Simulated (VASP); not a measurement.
# 1T-PtTe2 monolayer and its bilayer

Aim: relax 1T-PtTe2 monolayer, place its levels against the vacuum, then find how two sheets stack and bind.

Calculated with VASP 6.6.1; r2SCAN with rVV10; plane waves and PAW (Pt, Te), in the first sound run; inputs show where later runs differ.

### Step 1. Set-up

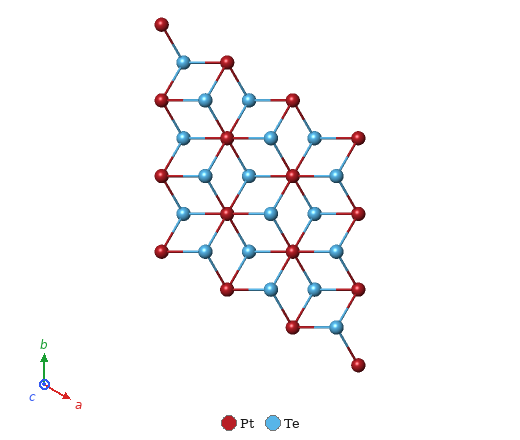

The cell as given, from above (platinum red, tellurium blue). 3×3×1 cells are drawn. Some periodic images of atoms are drawn too.

The cell holds 3 atoms: 1 Pt and 2 Te. Cell: a = 4.020 Å, b = 4.020 Å, c = 22.000 Å, α = 90.0°, β = 90.0°, γ = 120.0°. Vacuum lies along c.

### Step 2. Relaxing the monolayer

The sheet's cell relaxes in its plane with the atoms, while the vacuum is kept.

INCAR

```
SYSTEM = Te2Pt
PREC = Normal
ENCUT = 350
EDIFF = 1E-06
NELM = 120
ISMEAR = 0
SIGMA = 0.03
LREAL = .FALSE.
ALGO = Normal
METAGGA = R2SCAN
LUSE_VDW = .TRUE.
IVDW_NL = 2
BPARAM = 11.95
CPARAM = 0.0093
LASPH = .TRUE.
NBANDS = 17
LORBIT = 11
LWAVE = .FALSE.
LCHARG = .FALSE.
KPAR = 4
IBRION = 2
NSW = 50
ISIF = 3
EDIFFG = -0.015
POTIM = 0.4
IDIPOL = 3
LDIPOL = .TRUE.
DIPOL = 0.5 0.5 0.5
LATTICE_CONSTRAINTS = .TRUE. .TRUE. .FALSE.
```

POSCAR

```
Te2Pt
1.0
    4.0200000000      0.0000000000      0.0000000000
   -2.0100000000      3.4814221232      0.0000000000
    0.0000000000      0.0000000000     22.0000000000
Pt Te
1 2
Direct
    0.0000000000      0.0000000000      0.5000000000
    0.3333333333      0.6666666667      0.4409090909
    0.6666666667      0.3333333333      0.5590909091
```

KPOINTS

```
Automatic mesh
0
Gamma
9 9 1
0 0 0
```

The projector-augmented-wave data sets are Pt and Te (PBE family, release 64).

Command:

```
mpirun -np 4 vasp_std
```

The log of the run:

```text
[banner, memory and clock lines left out]
running    4 mpi-ranks, on    1 nodes
 distrk:  each k-point on    1 cores,    4 groups
 distr:  one band on    1 cores,    1 groups

 POSCAR found type information on POSCAR PtTe
 POSCAR found :  2 types and       3 ions
|                                                                             |
|               ----> ADVICE to this user running VASP <----                  |
|                                                                             |
|     You have switched on vdW-DFT.                                           |
|     This routine was written and supplied by Jiri Klimes. We recommend      |
|     that you carefully read and cite the following publications:            |
|       J. Klimes, D.R. Bowler, A. Michelides                                 |
|          J. Phys.: Cond Matt. 22 022201 (2010)                              |
|       J. Klimes, D.R. Bowler, A. Michelides                                 |
|          Phys. Rev. B. 83, 195131 (2011)                                    |
|     and references therein.                                                 |
|                                                                             |

|                                                                             |
|               ----> ADVICE to this user running VASP <----                  |
|                                                                             |
|     You enforced a specific xc type in the INCAR file but a different       |
|     [... a line on the potential file left out ...]
|     I HOPE YOU KNOW WHAT YOU ARE DOING!                                     |
|                                                                             |

 LDA part: xc-table for (None), standard interpolation
 POSCAR, INCAR and KPOINTS ok, starting setup
 FFT: planning ... GRIDC
 FFT: planning ... GRID_SOFT
 FFT: planning ... GRID
 WAVECAR not read
 entering main loop
       N       E                     dE             d eps       ncg     rms          rms(c)
Total rVV10 correction in eV:      0.7700180    30.9244805
Total rVV10 correction in eV:      0.7700180    30.9244805
Total rVV10 correction in eV:      0.7700180    30.9244805
Total rVV10 correction in eV:      0.7700180    30.9244805
DAV:   1     0.457958914201E+02    0.45796E+02   -0.57309E+03   408   0.678E+02
DAV:   2    -0.942764074194E+02   -0.14007E+03   -0.13394E+03   619   0.144E+02
DAV:   3    -0.107764833163E+03   -0.13488E+02   -0.13382E+02   487   0.549E+01
DAV:   4    -0.107992049083E+03   -0.22722E+00   -0.22701E+00   609   0.826E+00
DAV:   5    -0.107995974062E+03   -0.39250E-02   -0.39248E-02   615   0.999E-01    0.126E+01
Total rVV10 correction in eV:      0.7654446    30.9273648
Total rVV10 correction in eV:      0.7654446    30.9273648
Total rVV10 correction in eV:      0.7654446    30.9273648
Total rVV10 correction in eV:      0.7654446    30.9273648
DAV:   6    -0.102852933923E+03    0.51430E+01   -0.51180E+00   503   0.198E+01    0.859E+00
Total rVV10 correction in eV:      0.7671479    30.9263237
Total rVV10 correction in eV:      0.7671479    30.9263237
Total rVV10 correction in eV:      0.7671479    30.9263237
Total rVV10 correction in eV:      0.7671479    30.9263237
DAV:   7    -0.102717974678E+03    0.13496E+00   -0.12879E+00   520   0.110E+01    0.384E+00
Total rVV10 correction in eV:      0.7686435    30.9257863
Total rVV10 correction in eV:      0.7686435    30.9257863
Total rVV10 correction in eV:      0.7686435    30.9257863
Total rVV10 correction in eV:      0.7686435    30.9257863
DAV:   8    -0.102706856165E+03    0.11119E-01   -0.89022E-02   513   0.237E+00    0.119E+00
Total rVV10 correction in eV:      0.7698044    30.9253421
Total rVV10 correction in eV:      0.7698044    30.9253421
Total rVV10 correction in eV:      0.7698044    30.9253421
Total rVV10 correction in eV:      0.7698044    30.9253421
DAV:   9    -0.102692191868E+03    0.14664E-01   -0.76117E-02   481   0.246E+00    0.272E-01
Total rVV10 correction in eV:      0.7708043    30.9252268
Total rVV10 correction in eV:      0.7708043    30.9252268
Total rVV10 correction in eV:      0.7708043    30.9252268
Total rVV10 correction in eV:      0.7708043    30.9252268
DAV:  10    -0.102694331578E+03   -0.21397E-02   -0.75144E-03   482   0.523E-01    0.349E-01
Total rVV10 correction in eV:      0.7711564    30.9251348
Total rVV10 correction in eV:      0.7711564    30.9251348
Total rVV10 correction in eV:      0.7711564    30.9251348
Total rVV10 correction in eV:      0.7711564    30.9251348
DAV:  11    -0.102694569677E+03   -0.23810E-03   -0.18694E-04   588   0.895E-02    0.145E-01
Total rVV10 correction in eV:      0.7715009    30.9250459
Total rVV10 correction in eV:      0.7715009    30.9250459
Total rVV10 correction in eV:      0.7715009    30.9250459
Total rVV10 correction in eV:      0.7715009    30.9250459
DAV:  12    -0.102694526320E+03    0.43357E-04   -0.81967E-04   470   0.246E-01    0.399E-02
Total rVV10 correction in eV:      0.7716448    30.9249967
Total rVV10 correction in eV:      0.7716448    30.9249967
Total rVV10 correction in eV:      0.7716448    30.9249967
Total rVV10 correction in eV:      0.7716448    30.9249967
DAV:  13    -0.102694573232E+03   -0.46912E-04   -0.57176E-05   450   0.577E-02    0.344E-02
Total rVV10 correction in eV:      0.7718031    30.9248996
Total rVV10 correction in eV:      0.7718031    30.9248996
Total rVV10 correction in eV:      0.7718031    30.9248996
Total rVV10 correction in eV:      0.7718031    30.9248996
DAV:  14    -0.102694662753E+03   -0.89521E-04   -0.23439E-05   469   0.313E-02    0.253E-02
Total rVV10 correction in eV:      0.7719991    30.9247624
Total rVV10 correction in eV:      0.7719991    30.9247624
Total rVV10 correction in eV:      0.7719991    30.9247624
Total rVV10 correction in eV:      0.7719991    30.9247624
DAV:  15    -0.102694779911E+03   -0.11716E-03   -0.26399E-05   488   0.273E-02    0.197E-02
Total rVV10 correction in eV:      0.7720615    30.9246586
Total rVV10 correction in eV:      0.7720615    30.9246586
Total rVV10 correction in eV:      0.7720615    30.9246586
Total rVV10 correction in eV:      0.7720615    30.9246586
DAV:  16    -0.102694860970E+03   -0.81059E-04   -0.12260E-05   531   0.212E-02    0.460E-03
Total rVV10 correction in eV:      0.7720873    30.9245782
Total rVV10 correction in eV:      0.7720873    30.9245782
Total rVV10 correction in eV:      0.7720873    30.9245782
Total rVV10 correction in eV:      0.7720873    30.9245782
DAV:  17    -0.102694899221E+03   -0.38251E-04   -0.64834E-06   460   0.138E-02    0.214E-03
Total rVV10 correction in eV:      0.7720797    30.9245309
[...]
DAV:   2    -0.102740689228E+03    0.15822E-01   -0.26068E-01   430   0.438E+00    0.105E+00
Total rVV10 correction in eV:      0.7769320    30.9249497
Total rVV10 correction in eV:      0.7769320    30.9249497
Total rVV10 correction in eV:      0.7769320    30.9249497
Total rVV10 correction in eV:      0.7769320    30.9249497
DAV:   3    -0.102734124704E+03    0.65645E-02   -0.20683E-02   449   0.133E+00    0.631E-01
Total rVV10 correction in eV:      0.7782006    30.9247210
Total rVV10 correction in eV:      0.7782006    30.9247210
Total rVV10 correction in eV:      0.7782006    30.9247210
Total rVV10 correction in eV:      0.7782006    30.9247210
DAV:   4    -0.102732738776E+03    0.13859E-02   -0.52991E-03   423   0.380E-01    0.197E-01
Total rVV10 correction in eV:      0.7787684    30.9247059
Total rVV10 correction in eV:      0.7787684    30.9247059
Total rVV10 correction in eV:      0.7787684    30.9247059
Total rVV10 correction in eV:      0.7787684    30.9247059
DAV:   5    -0.102732659272E+03    0.79504E-04   -0.93769E-04   514   0.258E-01    0.118E-01
Total rVV10 correction in eV:      0.7788371    30.9246932
Total rVV10 correction in eV:      0.7788371    30.9246932
Total rVV10 correction in eV:      0.7788371    30.9246932
Total rVV10 correction in eV:      0.7788371    30.9246932
DAV:   6    -0.102732650984E+03    0.82874E-05   -0.86841E-05   469   0.850E-02    0.706E-02
Total rVV10 correction in eV:      0.7789328    30.9246633
Total rVV10 correction in eV:      0.7789328    30.9246633
Total rVV10 correction in eV:      0.7789328    30.9246633
Total rVV10 correction in eV:      0.7789328    30.9246633
DAV:   7    -0.102732681675E+03   -0.30690E-04   -0.59865E-05   426   0.496E-02    0.193E-02
Total rVV10 correction in eV:      0.7789526    30.9246513
Total rVV10 correction in eV:      0.7789526    30.9246513
Total rVV10 correction in eV:      0.7789526    30.9246513
Total rVV10 correction in eV:      0.7789526    30.9246513
DAV:   8    -0.102732686261E+03   -0.45862E-05   -0.32510E-06   474   0.118E-02    0.110E-02
Total rVV10 correction in eV:      0.7789637    30.9246273
Total rVV10 correction in eV:      0.7789637    30.9246273
Total rVV10 correction in eV:      0.7789637    30.9246273
Total rVV10 correction in eV:      0.7789637    30.9246273
DAV:   9    -0.102732698914E+03   -0.12652E-04   -0.20240E-06   372   0.102E-02    0.626E-03
Total rVV10 correction in eV:      0.7790171    30.9245864
Total rVV10 correction in eV:      0.7790171    30.9245864
Total rVV10 correction in eV:      0.7790171    30.9245864
Total rVV10 correction in eV:      0.7790171    30.9245864
DAV:  10    -0.102732717679E+03   -0.18765E-04   -0.53602E-06   483   0.145E-02    0.306E-03
Total rVV10 correction in eV:      0.7790216    30.9245709
Total rVV10 correction in eV:      0.7790216    30.9245709
Total rVV10 correction in eV:      0.7790216    30.9245709
Total rVV10 correction in eV:      0.7790216    30.9245709
DAV:  11    -0.102732725220E+03   -0.75411E-05   -0.64549E-07   420   0.646E-03    0.136E-03
Total rVV10 correction in eV:      0.7790519    30.9245206
Total rVV10 correction in eV:      0.7790519    30.9245206
Total rVV10 correction in eV:      0.7790519    30.9245206
Total rVV10 correction in eV:      0.7790519    30.9245206
DAV:  12    -0.102732741885E+03   -0.16665E-04   -0.48832E-06   431   0.111E-02    0.135E-03
Total rVV10 correction in eV:      0.7790512    30.9245091
Total rVV10 correction in eV:      0.7790512    30.9245091
Total rVV10 correction in eV:      0.7790512    30.9245091
Total rVV10 correction in eV:      0.7790512    30.9245091
DAV:  13    -0.102732744694E+03   -0.28083E-05   -0.37982E-07   460   0.464E-03    0.101E-03
Total rVV10 correction in eV:      0.7790476    30.9244916
Total rVV10 correction in eV:      0.7790476    30.9244916
Total rVV10 correction in eV:      0.7790476    30.9244916
Total rVV10 correction in eV:      0.7790476    30.9244916
DAV:  14    -0.102732748622E+03   -0.39285E-05   -0.63510E-07   412   0.566E-03    0.272E-04
Total rVV10 correction in eV:      0.7790463    30.9244890
Total rVV10 correction in eV:      0.7790463    30.9244890
Total rVV10 correction in eV:      0.7790463    30.9244890
Total rVV10 correction in eV:      0.7790463    30.9244890
DAV:  15    -0.102732748658E+03   -0.35863E-07   -0.66241E-08   438   0.233E-03
Total rVV10 correction in eV:      0.7790432    30.9244878
Total rVV10 correction in eV:      0.7790432    30.9244878
Total rVV10 correction in eV:      0.7790432    30.9244878
Total rVV10 correction in eV:      0.7790432    30.9244878
Total rVV10 correction in eV:      0.7790440    30.9244869
Total rVV10 correction in eV:      0.7790440    30.9244869
Total rVV10 correction in eV:      0.7790440    30.9244869
Total rVV10 correction in eV:      0.7790440    30.9244869
   2 F= -.10273275E+03 E0= -.10273275E+03  d E =-.378186E-01
[...]
3 F= -.10273286E+03 E0= -.10273286E+03  d E =-.379328E-01
[...]
4 F= -.10277153E+03 E0= -.10277153E+03  d E =-.386660E-01
[...]
5 F= -.10278672E+03 E0= -.10278672E+03  d E =-.538524E-01
 curvature:  -1.69 expect dE=-0.883E-04 dE for cont linesearch -0.832E-04
 ZBRENT: extrapolating
 opt :   2.0819  next Energy=  -102.786798 (dE=-0.539E-01)
 bond charge predicted
       N       E                     dE             d eps       ncg     rms          rms(c)
Total rVV10 correction in eV:      0.7639921    30.9244847
Total rVV10 correction in eV:      0.7639921    30.9244847
Total rVV10 correction in eV:      0.7639921    30.9244847
Total rVV10 correction in eV:      0.7639921    30.9244847
DAV:   1    -0.102787188611E+03   -0.47404E-03   -0.16896E-02   410   0.930E-01    0.134E-01
Total rVV10 correction in eV:      0.7637036    30.9244942
Total rVV10 correction in eV:      0.7637036    30.9244942
Total rVV10 correction in eV:      0.7637036    30.9244942
Total rVV10 correction in eV:      0.7637036    30.9244942
DAV:   2    -0.102786857858E+03    0.33075E-03   -0.20138E-03   410   0.424E-01    0.741E-02
Total rVV10 correction in eV:      0.7636089    30.9244929
Total rVV10 correction in eV:      0.7636089    30.9244929
Total rVV10 correction in eV:      0.7636089    30.9244929
Total rVV10 correction in eV:      0.7636089    30.9244929
DAV:   3    -0.102786807289E+03    0.50570E-04   -0.15735E-04   411   0.115E-01    0.291E-02
Total rVV10 correction in eV:      0.7635057    30.9244935
Total rVV10 correction in eV:      0.7635057    30.9244935
Total rVV10 correction in eV:      0.7635057    30.9244935
Total rVV10 correction in eV:      0.7635057    30.9244935
DAV:   4    -0.102786794820E+03    0.12469E-04   -0.45509E-05   434   0.347E-02    0.150E-02
Total rVV10 correction in eV:      0.7634535    30.9244910
Total rVV10 correction in eV:      0.7634535    30.9244910
Total rVV10 correction in eV:      0.7634535    30.9244910
Total rVV10 correction in eV:      0.7634535    30.9244910
DAV:   5    -0.102786793521E+03    0.12983E-05   -0.93599E-06   432   0.240E-02    0.115E-02
Total rVV10 correction in eV:      0.7634318    30.9244904
Total rVV10 correction in eV:      0.7634318    30.9244904
Total rVV10 correction in eV:      0.7634318    30.9244904
Total rVV10 correction in eV:      0.7634318    30.9244904
DAV:   6    -0.102786794370E+03   -0.84899E-06   -0.16578E-06   312   0.992E-03
Total rVV10 correction in eV:      0.7634068    30.9244851
Total rVV10 correction in eV:      0.7634068    30.9244851
Total rVV10 correction in eV:      0.7634068    30.9244851
Total rVV10 correction in eV:      0.7634068    30.9244851
Total rVV10 correction in eV:      0.7634111    30.9244902
Total rVV10 correction in eV:      0.7634111    30.9244902
Total rVV10 correction in eV:      0.7634111    30.9244902
Total rVV10 correction in eV:      0.7634111    30.9244902
   6 F= -.10278679E+03 E0= -.10278679E+03  d E =-.539316E-01
 curvature:  -1.68 expect dE=-0.746E-04 dE for cont linesearch -0.105E-05
 trial: gam= 0.01623 g(F)=  0.154E-04 g(S)=  0.291E-04 ort = 0.229E-03 (trialstep = 0.120E+01)
 search vector abs. value=  0.738E-04
 reached required accuracy - stopping structural energy minimisation
```

The job ended after 4 min (4 MPI ranks of AMD EPYC 9R45, shared host; peak memory 1.3 GiB).

Lines that name or quote the potential files are left out of all logs, and their timing lines are given in words.

(Continued in part 2 of 9.)

[Lines on the potential files, build, host, timing and source positions are cut from VASP's logs without a mark.]

[Logs are printed without paths, hosts, clocks, repeated set-up lines and the standing remarks that a program may print on its own settings, such as how far it seeks lower states.]

[Hosts, paths, dates, database ids (printed as entryN), source tags and the programs' standing remarks are cut or masked in the printed files.]

[Runs that stopped without an error message from VASP are left out.]

[In band tables of VASP the shares of atoms and orbitals are scaled to a sum of 1 inside the atoms' spheres.]
